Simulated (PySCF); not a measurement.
# CH₆GeO₂Si: core binding energies at several levels of theory, part 3 of 4

PySCF 2.14.0. Atoms count from 0. Earlier steps stand in the parts before.

### 7 Core-electron binding energies: HF, X2C

What the job is given:

```
{"job": {"kind": "xps", "xc": "HF"}, "charge": 0, "multiplicity": 1}
O     -3.238938    -0.262540     0.872707
C     -2.046091    -0.237576     1.012258
Ge    -0.838706    -0.716199    -0.507734
O      0.838595    -0.547987     0.055349
Si     1.986342     0.638284     0.197247
H     -1.578815     0.049154     1.995305
H     -1.030944    -2.188234    -0.897033
H     -1.088265     0.233895    -1.694378
H      1.576395     1.654369     1.217835
H      3.266088     0.005624     0.624913
H      2.189591     1.343584    -1.107135
```

With the program's defaults for keys left out, this is: delta-SCF UKS HF, pcX-2 on the ionised atom, pcseg-1 elsewhere, spin-free X2C.

The program printed:

```text
ground state, core basis on atom 0 (O), 148 functions
  cycle   1  E = -2572.82489269  |g| = 8.62e-01
  cycle   2  E = -2572.91199012  |g| = 7.11e-01
  cycle   3  E = -2573.00189916  |g| = 6.55e-02
  cycle   4  E = -2573.00389038  |g| = 2.96e-02
  cycle   5  E = -2573.00419169  |g| = 1.11e-02
  cycle   6  E = -2573.00426619  |g| = 6.29e-03
  cycle   7  E = -2573.00429045  |g| = 1.84e-03
  cycle   8  E = -2573.00429247  |g| = 4.52e-04
  E(ground) = -2573.00429247 Eh
hole in O 1s of atom 0
  cycle   1  E = -2552.40494257  |g| = 2.19e+00
  cycle   2  E = -2552.91396717  |g| = 1.22e+00
  cycle   3  E = -2553.23255667  |g| = 1.18e-01
  cycle   4  E = -2553.23803633  |g| = 3.19e-02
  cycle   5  E = -2553.23880008  |g| = 1.55e-02
  cycle   6  E = -2553.23914618  |g| = 5.58e-03
  cycle   7  E = -2553.23919066  |g| = 3.28e-03
  cycle   8  E = -2553.23920422  |g| = 1.69e-03
  cycle   9  E = -2553.23921033  |g| = 4.62e-04
  E(ion) = -2553.23921033 Eh   <S^2> = 0.7752   hole on atom = 1.000   binding energy = 537.835 eV
ground state, core basis on atom 1 (C), 148 functions
  cycle   1  E = -2572.98202282  |g| = 4.67e-02
  cycle   2  E = -2572.98223793  |g| = 3.10e-02
  cycle   3  E = -2572.98240423  |g| = 4.73e-03
  cycle   4  E = -2572.98240965  |g| = 5.08e-04
  cycle   5  E = -2572.98240983  |g| = 1.81e-04
  E(ground) = -2572.98240983 Eh
hole in C 1s of atom 1
  cycle   1  E = -2561.63443893  |g| = 1.48e+00
  cycle   2  E = -2561.90038010  |g| = 9.44e-01
  cycle   3  E = -2562.16555822  |g| = 2.39e-01
  cycle   4  E = -2562.18649782  |g| = 6.95e-02
  cycle   5  E = -2562.18946494  |g| = 2.99e-02
  cycle   6  E = -2562.19194474  |g| = 2.89e-02
  cycle   7  E = -2562.19244372  |g| = 2.91e-02
  cycle   8  E = -2562.18622786  |g| = 2.21e-02
  cycle   9  E = -2562.18236556  |g| = 1.45e-02
  cycle  10  E = -2562.18177855  |g| = 7.35e-03
[... 30 cycles left out ...]
  cycle  41  E = -2562.18121533  |g| = 5.44e-03
  cycle  42  E = -2562.18113866  |g| = 5.51e-03
  cycle  43  E = -2562.17954634  |g| = 1.18e-02
  cycle  44  E = -2562.18068957  |g| = 6.58e-03
  cycle  45  E = -2562.18087541  |g| = 6.21e-03
  cycle  46  E = -2562.18069317  |g| = 6.69e-03
  cycle  47  E = -2562.18077922  |g| = 6.43e-03
  cycle  48  E = -2562.18060799  |g| = 7.05e-03
  cycle  49  E = -2562.18156093  |g| = 5.60e-03
  cycle  50  E = -2562.18162009  |g| = 5.75e-03
hole again with damping 0.5
  cycle   1  E = -2561.63443893  |g| = 1.48e+00
  cycle   2  E = -2561.90038010  |g| = 9.44e-01
  cycle   3  E = -2562.18087121  |g| = 1.17e-01
  cycle   4  E = -2562.18600938  |g| = 5.55e-02
  cycle   5  E = -2562.18767537  |g| = 3.86e-02
  cycle   6  E = -2562.18985649  |g| = 2.95e-02
  cycle   7  E = -2562.19200962  |g| = 2.91e-02
  cycle   8  E = -2562.19337845  |g| = 2.98e-02
  cycle   9  E = -2562.18702664  |g| = 2.37e-02
  cycle  10  E = -2562.18224715  |g| = 1.60e-02
[... 60 cycles left out ...]
  cycle  71  E = -2562.18125659  |g| = 5.60e-03
  cycle  72  E = -2562.18128280  |g| = 5.61e-03
  cycle  73  E = -2562.18121123  |g| = 5.67e-03
  cycle  74  E = -2562.18103646  |g| = 6.82e-03
  cycle  75  E = -2562.18078127  |g| = 8.02e-03
  cycle  76  E = -2562.18357003  |g| = 1.27e-02
  cycle  77  E = -2562.18143234  |g| = 5.91e-03
  cycle  78  E = -2562.18145009  |g| = 5.91e-03
  cycle  79  E = -2562.18123580  |g| = 6.02e-03
  cycle  80  E = -2562.18107990  |g| = 6.45e-03
hole again, all orbitals by overlap
  cycle   1  E = -2561.63443893  |g| = 1.48e+00
  cycle   2  E = -2561.90038010  |g| = 9.44e-01
  cycle   3  E = -2562.18087121  |g| = 1.17e-01
  cycle   4  E = -2562.18600938  |g| = 5.55e-02
  cycle   5  E = -2562.18767537  |g| = 3.86e-02
  cycle   6  E = -2562.18985649  |g| = 2.95e-02
  cycle   7  E = -2562.19200962  |g| = 2.91e-02
  cycle   8  E = -2562.19337845  |g| = 2.98e-02
  cycle   9  E = -2562.18702664  |g| = 2.37e-02
  cycle  10  E = -2562.18224715  |g| = 1.60e-02
[... 60 cycles left out ...]
  cycle  71  E = -2562.18125659  |g| = 5.60e-03
  cycle  72  E = -2562.18128280  |g| = 5.61e-03
  cycle  73  E = -2562.18121123  |g| = 5.67e-03
  cycle  74  E = -2562.18103646  |g| = 6.82e-03
  cycle  75  E = -2562.18078127  |g| = 8.02e-03
  cycle  76  E = -2562.18357003  |g| = 1.27e-02
  cycle  77  E = -2562.18143234  |g| = 5.91e-03
  cycle  78  E = -2562.18145009  |g| = 5.91e-03
  cycle  79  E = -2562.18123580  |g| = 6.02e-03
  cycle  80  E = -2562.18107990  |g| = 6.45e-03
  E(ion) = -2562.18107990 Eh   <S^2> = 0.9187   hole on atom = 1.000   binding energy = 293.919 eV
ground state, core basis on atom 3 (O), 148 functions
  cycle   1  E = -2573.01134237  |g| = 4.51e-02
  cycle   2  E = -2573.01161684  |g| = 1.34e-02
  cycle   3  E = -2573.01164561  |g| = 7.17e-03
  cycle   4  E = -2573.01165467  |g| = 9.65e-04
  cycle   5  E = -2573.01165508  |g| = 3.75e-04
  E(ground) = -2573.01165508 Eh
hole in O 1s of atom 3
  cycle   1  E = -2552.44161906  |g| = 2.21e+00
  cycle   2  E = -2552.96325863  |g| = 1.20e+00
  cycle   3  E = -2553.27548734  |g| = 1.02e-01
  cycle   4  E = -2553.27844229  |g| = 2.57e-02
  cycle   5  E = -2553.27878031  |g| = 1.58e-02
  cycle   6  E = -2553.27896812  |g| = 5.65e-03
  cycle   7  E = -2553.27900408  |g| = 1.28e-03
  cycle   8  E = -2553.27900597  |g| = 4.44e-04
  E(ion) = -2553.27900597 Eh   <S^2> = 0.7691   hole on atom = 1.000   binding energy = 536.953 eV
ground state, core basis on atom 4 (Si), 159 functions
  cycle   1  E = -2573.04813586  |g| = 8.81e-02
  cycle   2  E = -2573.04856688  |g| = 3.82e-02
  cycle   3  E = -2573.04879518  |g| = 1.26e-02
  cycle   4  E = -2573.04882566  |g| = 9.30e-04
  cycle   5  E = -2573.04882605  |g| = 3.06e-04
  E(ground) = -2573.04882605 Eh
hole in Si 1s of atom 4
  cycle   1  E = -2504.07978314  |g| = 4.31e+00
  cycle   2  E = -2505.02631584  |g| = 9.90e-01
  cycle   3  E = -2505.11438826  |g| = 9.38e-02
  cycle   4  E = -2505.11632732  |g| = 4.16e-02
  cycle   5  E = -2505.11697836  |g| = 7.73e-03
  cycle   6  E = -2505.11702378  |g| = 2.98e-03
  cycle   7  E = -2505.11703889  |g| = 1.52e-03
  cycle   8  E = -2505.11704515  |g| = 5.48e-04
  cycle   9  E = -2505.11704598  |g| = 2.06e-04
  E(ion) = -2505.11704598 Eh   <S^2> = 0.7543   hole on atom = 1.000   binding energy = 1848.518 eV
hole in Si 2p of atom 4
  cycle   1  E = -2568.79545641  |g| = 1.20e+00
  cycle   2  E = -2569.08051097  |g| = 3.80e-01
  cycle   3  E = -2569.10403902  |g| = 3.92e-02
  cycle   4  E = -2569.10454324  |g| = 2.26e-02
  cycle   5  E = -2569.10477200  |g| = 6.53e-03
  cycle   6  E = -2569.10482388  |g| = 3.29e-03
  cycle   7  E = -2569.10484534  |g| = 1.36e-03
  cycle   8  E = -2569.10484926  |g| = 6.58e-04
  cycle   9  E = -2569.10484978  |g| = 3.07e-04
  E(ion) = -2569.10484978 Eh   <S^2> = 0.7569   hole on atom = 1.002   binding energy = 107.321 eV
  2p3/2 = 107.115 eV   2p1/2 = 107.709 eV
```

It took 2.6 min on 1 thread of Arm Neoverse N1, shared host; peak memory 0.61 GiB.

**What went wrong.** The run did not converge. Numbers from the part that failed are no properties of the molecule.

### 8 Core-electron binding energies: SCAN, X2C

The job, as its differences from that of step 7:

```diff
@@ -1,2 +1,2 @@
-{"job": {"kind": "xps", "xc": "HF"}, "charge": 0, "multiplicity": 1}
+{"job": {"kind": "xps", "basis": "pcX-1"}, "charge": 0, "multiplicity": 1}
 O     -3.238938    -0.262540     0.872707
```

With the program's defaults for keys left out, this is: delta-SCF UKS SCAN, pcX-1 on the ionised atom, pcseg-1 elsewhere, spin-free X2C.

The program printed:

```text
ground state, core basis on atom 0 (O), 127 functions
  cycle   1  E = -2575.95892900  |g| = 1.04e+00
  cycle   2  E = -2574.75638253  |g| = 2.60e+00
  cycle   3  E = -2576.15198659  |g| = 2.02e-01
  cycle   4  E = -2576.15245918  |g| = 2.07e-01
  cycle   5  E = -2576.16061718  |g| = 4.32e-02
  cycle   6  E = -2576.16102574  |g| = 1.09e-02
  cycle   7  E = -2576.16105728  |g| = 2.93e-03
  cycle   8  E = -2576.16106062  |g| = 7.19e-04
  cycle   9  E = -2576.16105857  |g| = 4.77e-05
  E(ground) = -2576.33010370 Eh
hole in O 1s of atom 0
  cycle   1  E = -2555.53910655  |g| = 2.21e+00
  cycle   2  E = -2553.75284173  |g| = 2.45e+00
  cycle   3  E = -2555.79875978  |g| = 9.57e-01
  cycle   4  E = -2556.24446554  |g| = 5.45e-01
  cycle   5  E = -2556.11259432  |g| = 4.39e-01
  cycle   6  E = -2556.33313017  |g| = 1.86e-01
  cycle   7  E = -2556.35451486  |g| = 8.64e-02
  cycle   8  E = -2556.35887506  |g| = 4.53e-02
  cycle   9  E = -2556.36054532  |g| = 1.50e-02
  cycle  10  E = -2556.36076945  |g| = 3.59e-03
  cycle  11  E = -2556.36077823  |g| = 2.71e-03
  cycle  12  E = -2556.36078451  |g| = 1.12e-03
  cycle  13  E = -2556.36078947  |g| = 5.09e-04
  cycle  14  E = -2556.36078797  |g| = 4.22e-04
  E(ion) = -2556.53190595 Eh   <S^2> = 0.7848   hole on atom = 1.000   binding energy = 538.736 eV
ground state, core basis on atom 1 (C), 127 functions
  cycle   1  E = -2576.15878356  |g| = 3.41e-02
  cycle   2  E = -2576.15846032  |g| = 4.81e-02
  cycle   3  E = -2576.15895947  |g| = 1.71e-02
  cycle   4  E = -2576.15900947  |g| = 6.47e-03
  cycle   5  E = -2576.15901822  |g| = 1.35e-03
  cycle   6  E = -2576.15901649  |g| = 4.47e-04
  E(ground) = -2576.33025921 Eh
hole in C 1s of atom 1
  cycle   1  E = -2564.81058876  |g| = 1.49e+00
  cycle   2  E = -2562.19314456  |g| = 2.34e+00
  cycle   3  E = -2564.81162626  |g| = 9.99e-01
  cycle   4  E = -2565.16703854  |g| = 7.05e-01
  cycle   5  E = -2565.14567839  |g| = 4.64e-01
  cycle   6  E = -2565.32643251  |g| = 2.64e-01
  cycle   7  E = -2565.35937995  |g| = 1.28e-01
  cycle   8  E = -2565.36880321  |g| = 6.85e-02
  cycle   9  E = -2565.14735752  |g| = 4.47e-01
  cycle  10  E = -2565.21212790  |g| = 3.99e-01
  cycle  11  E = -2565.23504068  |g| = 3.77e-01
  cycle  12  E = -2565.37183611  |g| = 2.84e-02
  cycle  13  E = -2565.17271275  |g| = 4.26e-01
  cycle  14  E = -2565.37193096  |g| = 3.30e-02
  cycle  15  E = -2565.37188188  |g| = 3.62e-02
  cycle  16  E = -2565.37276139  |g| = 2.30e-02
  cycle  17  E = -2565.37273244  |g| = 2.70e-02
  cycle  18  E = -2565.37310121  |g| = 1.79e-02
  cycle  19  E = -2565.37338086  |g| = 7.09e-03
  cycle  20  E = -2565.37343078  |g| = 1.58e-03
  cycle  21  E = -2565.37343327  |g| = 5.97e-04
  cycle  22  E = -2565.37343367  |g| = 4.75e-04
  E(ion) = -2565.54334710 Eh   <S^2> = 0.9480   hole on atom = 1.000   binding energy = 293.527 eV
ground state, core basis on atom 3 (O), 127 functions
  cycle   1  E = -2576.16413793  |g| = 4.81e-02
  cycle   2  E = -2576.16276554  |g| = 9.22e-02
  cycle   3  E = -2576.16448631  |g| = 2.11e-02
  cycle   4  E = -2576.16457055  |g| = 6.63e-03
  cycle   5  E = -2576.16458198  |g| = 2.79e-03
  cycle   6  E = -2576.16458532  |g| = 3.47e-04
  E(ground) = -2576.33312693 Eh
hole in O 1s of atom 3
  cycle   1  E = -2555.56530339  |g| = 2.23e+00
  cycle   2  E = -2554.29807095  |g| = 2.49e+00
  cycle   3  E = -2555.92059387  |g| = 1.02e+00
  cycle   4  E = -2556.16818128  |g| = 7.54e-01
  cycle   5  E = -2556.37710814  |g| = 2.21e-01
  cycle   6  E = -2556.39717521  |g| = 7.05e-02
  cycle   7  E = -2556.40013783  |g| = 1.03e-02
  cycle   8  E = -2556.40019263  |g| = 2.03e-03
  cycle   9  E = -2556.40019603  |g| = 5.46e-04
  cycle  10  E = -2556.40019412  |g| = 1.58e-04
  E(ion) = -2556.57112541 Eh   <S^2> = 0.7625   hole on atom = 1.000   binding energy = 537.751 eV
ground state, core basis on atom 4 (Si), 139 functions
  cycle   1  E = -2576.25834968  |g| = 1.85e-01
  cycle   2  E = -2576.25811922  |g| = 6.03e-02
  cycle   3  E = -2576.25734003  |g| = 8.19e-02
  cycle   4  E = -2576.25858931  |g| = 1.36e-02
  cycle   5  E = -2576.25862230  |g| = 1.57e-03
  cycle   6  E = -2576.25862256  |g| = 8.33e-04
  cycle   7  E = -2576.25862223  |g| = 1.13e-04
  E(ground) = -2576.38850233 Eh
hole in Si 1s of atom 4
  cycle   1  E = -2507.30721239  |g| = 4.35e+00
  cycle   2  E = -2505.97782064  |g| = 2.41e+00
  cycle   3  E = -2502.62327680  |g| = 2.85e+00
  cycle   4  E = -2507.99605777  |g| = 8.76e-01
  cycle   5  E = -2508.13984846  |g| = 7.19e-01
  cycle   6  E = -2508.33521636  |g| = 1.96e-01
  cycle   7  E = -2508.35086957  |g| = 6.74e-02
  cycle   8  E = -2508.35214355  |g| = 5.27e-02
  cycle   9  E = -2508.35338734  |g| = 6.75e-03
  cycle  10  E = -2508.35341190  |g| = 2.20e-03
  cycle  11  E = -2508.35341718  |g| = 4.08e-04
  E(ion) = -2508.49238232 Eh   <S^2> = 0.7522   hole on atom = 1.000   binding energy = 1847.548 eV
hole in Si 2p of atom 4
  cycle   1  E = -2571.96464066  |g| = 1.22e+00
  cycle   2  E = -2570.39262121  |g| = 1.57e+00
  cycle   3  E = -2569.44772220  |g| = 1.77e+00
  cycle   4  E = -2572.11972948  |g| = 5.95e-01
  cycle   5  E = -2572.24094345  |g| = 2.71e-01
  cycle   6  E = -2572.26876724  |g| = 1.38e-01
  cycle   7  E = -2572.27605292  |g| = 5.21e-02
  cycle   8  E = -2572.27748320  |g| = 4.06e-02
  cycle   9  E = -2572.27819880  |g| = 5.36e-03
  cycle  10  E = -2572.27821259  |g| = 1.23e-03
  cycle  11  E = -2572.27821305  |g| = 2.49e-04
  E(ion) = -2572.42029151 Eh   <S^2> = 0.7512   hole on atom = 1.003   binding energy = 107.981 eV
  2p3/2 = 107.724 eV   2p1/2 = 108.347 eV
```

Wall time 44 s (1 thread of Arm Neoverse N1, shared host); peak memory 0.53 GiB.

Binding energies by hole, beside the orbital energy of the ground state; the difference holds orbital relaxation and, for a density functional, its self-interaction error:

| hole | stands for | environment | ΔSCF (eV; 2p as the shell's mean) | −ε (eV) | ⟨S²⟩ |
| --- | --- | --- | --- | --- | --- |
| O1s on O0 | O0 | carbonyl oxygen | 538.74 | 517.1 | 0.785 |
| C1s on C1 | C1 | carbonyl carbon | 293.53 (doubtful) | 276.4 | 0.948 |
| O1s on O3 | O3 | oxygen bonded to Ge, Si | 537.75 | 516.5 | 0.763 |
| Si1s on Si4 | Si4 | silicon bonded to O, 3 H | 1847.55 | 1794.1 | 0.752 |
| Si2p on Si4 | Si4 | silicon bonded to O, 3 H | 107.93 | 96.9 | 0.751 |

Doubtful: the ion did not converge, its hole moved, or its ⟨S²⟩ is well above 0.75.

With the spin-orbit splitting: Si4 2p3/2 107.72, 2p1/2 108.35 eV. The table gives each 2p level as the mean over the whole 2p shell (two parts 2p3/2, one part 2p1/2), which differs a little from the single hole in the log.

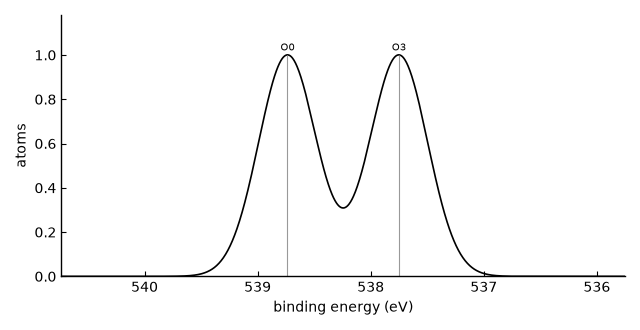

The O1s photoelectron lines, weighted by the number of atoms. Lines are broadened to a width of 0.60 eV (Gaussian).

[end of part 3 of 4]
